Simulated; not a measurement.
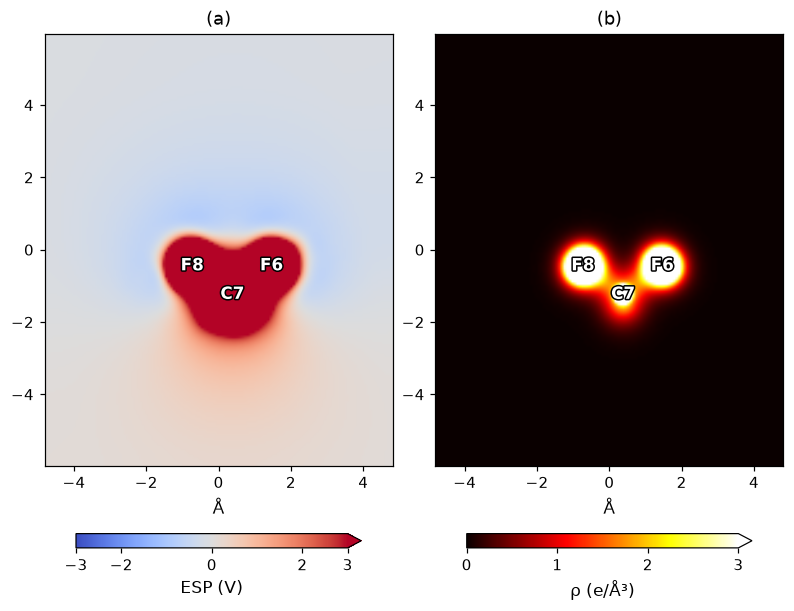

Figure. SiH$_{4}$···CH$_{2}$F$_{2}$ (SMILES [SiH4].FCF). (a) electrostatic potential; (b) electron density on the plane of atoms F6, C7 and F8.

Geometry: rigid move from PBE0-D4/def2-TZVP.

All numbers below come from RKS PBE0-D4/def2-TZVPPD.

```yaml
atoms:
  - { symbol: Si, position_ang: [-0.0354, -0.0366, -1.9475] }
  - { symbol: H, position_ang: [1.1019, 0.3238, -1.0615] }
  - { symbol: H, position_ang: [-0.2430, -1.5054, -1.9150] }
  - { symbol: H, position_ang: [0.2924, 0.3816, -3.3353] }
  - { symbol: H, position_ang: [-1.2623, 0.6631, -1.4966] }
  - { symbol: F, position_ang: [-0.4745, 1.2689, 5.1387] }
  - { symbol: C, position_ang: [0.1383, 0.0843, 5.3507] }
  - { symbol: F, position_ang: [-0.4816, -0.8597, 4.6044] }
  - { symbol: H, position_ang: [1.1791, 0.1611, 5.0249] }
  - { symbol: H, position_ang: [0.0368, -0.1829, 6.4060] }
```

Question: Describe what can be read from this map.

Answer: The section cuts through F and C sites.
C–F (1.35 Å): ρ at the midpoint is about 2.3 e/Å³, with its minimum of 1.8 e/Å³ about 0.5 Å from C.
Outside the dense part of the complex the potential is most negative (−0.8 V) near F8.

Run time: the PBE0-D4/def2-TZVPPD run behind this (10 atoms in its input) took 3.9 s (wall time) on 4 threads of Arm Neoverse N1. Launch command: `dft run in.yaml --threads 4 --pin off --events-out ev --progress --plain --max-ram 9574MiB`. The host was shared, and the program was a development build.
